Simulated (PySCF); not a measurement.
# Te⁺: atomic calculation

System: Te⁺, configuration 1s2 2s2 2p6 3s2 3p6 3d10 4s2 4p6 4d10 5s2 5p3, multiplicity 4.
Method: unrestricted r2SCAN, aug-cc-pVDZ-PP with ECP28, scalar-relativistic core potential (PySCF).

**Input**
```python
from pyscf import gto, scf, dft, mp, cc
mol = gto.M(atom="Te 0 0 0", charge=1, spin=3, symmetry="D2h",
            basis="aug-cc-pVDZ-PP",
            ecp="aug-cc-pVDZ-PP")
mf = dft.UKS(mol, xc="R2SCAN")
mf.irrep_nelec = {'Ag': (4, 4), 'B1g': (1, 1), 'B2g': (1, 1), 'B3g': (1, 1), 'B1u': (2, 1), 'B2u': (2, 1), 'B3u': (2, 1)}
mf.kernel()
```

The script is an equivalent of what the driver set up; the driver started from orbitals of its own, so the log can be shorter than this script's would be, and it computed the properties (radii, ⟨L²⟩, response) afterwards. It held the occupations shell by shell, which the script's counts by irreducible representation don't always enforce.

Hardware: 1 CPU thread, shared host.

**Output (extracts)**
```
damping factor = 0
level_shift factor = 0
DIIS = <class 'pyscf.scf.diis.CDIIS'>
diis_start_cycle = 1
diis_space = 10
diis_damp = 0
SCF conv_tol = 1e-09
SCF conv_tol_grad = None
number electrons alpha = 13  beta = 10
XC functionals = R2SCAN
    J. W. Furness, A. D. Kaplan, J. Ning, J. P. Perdew, and J. Sun.,  J. Phys. Chem. Lett. 11, 8208-8215 (2020)
    J. W. Furness, A. D. Kaplan, J. Ning, J. P. Perdew, and J. Sun.,  J. Phys. Chem. Lett. 11, 9248-9248 (2020)
    J. W. Furness, A. D. Kaplan, J. Ning, J. P. Perdew, and J. Sun.,  J. Phys. Chem. Lett. 11, 8208-8215 (2020)
    J. W. Furness, A. D. Kaplan, J. Ning, J. P. Perdew, and J. Sun.,  J. Phys. Chem. Lett. 11, 9248-9248 (2020)
cycle= 1 E= -267.7603050338  delta_E= -0.00437  |g|= 0.00745  |ddm|= 0.37
cycle= 2 E= -267.760328368262  delta_E= -2.33e-05  |g|= 0.00183  |ddm|= 0.0236
cycle= 3 E= -267.760329812711  delta_E= -1.44e-06  |g|= 0.00047  |ddm|= 0.00661
cycle= 4 E= -267.760329954683  delta_E= -1.42e-07  |g|= 8.69e-05  |ddm|= 0.00192
cycle= 5 E= -267.760329959206  delta_E= -4.52e-09  |g|= 4.12e-07  |ddm|= 0.000451
cycle= 6 E= -267.760329959206  delta_E= -1.14e-13  |g|= 1.1e-08  |ddm|= 1.25e-06
converged SCF energy = -267.760329959206  <S^2> = 3.7512212  2S+1 = 4.0006105
```

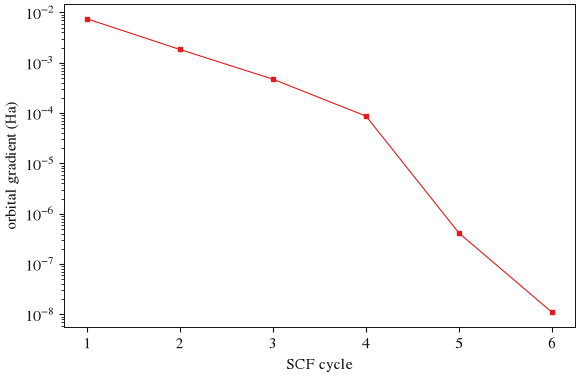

*Convergence: orbital gradient against the SCF cycle.*

The residual falls at every step. It goes from 0.0075 to 1.1×10⁻⁸ in 6 steps.

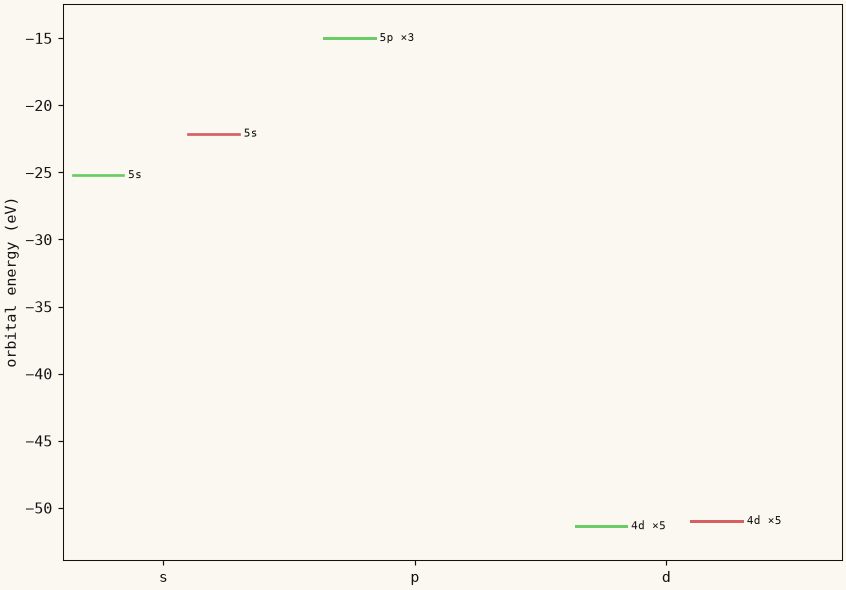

*Orbital energies of the mean field, from the top down to −51.4 eV, by angular momentum, α spin at the left of each column and β at the right; ×n counts the orbitals under one label.*

The highest filled orbital is 5p α at −15.0 eV, the lowest empty one p β at −11.6 eV.

**Summary**

| quantity | value |
| --- | --- |
| outcome | converged |
| total energy (valence electrons, under a core potential) | −267.760330 hartree |
| ⟨S²⟩ | 3.751 |
| SCF iterations | 6 |
| CPU time | 0.81 s (integrals apart) |
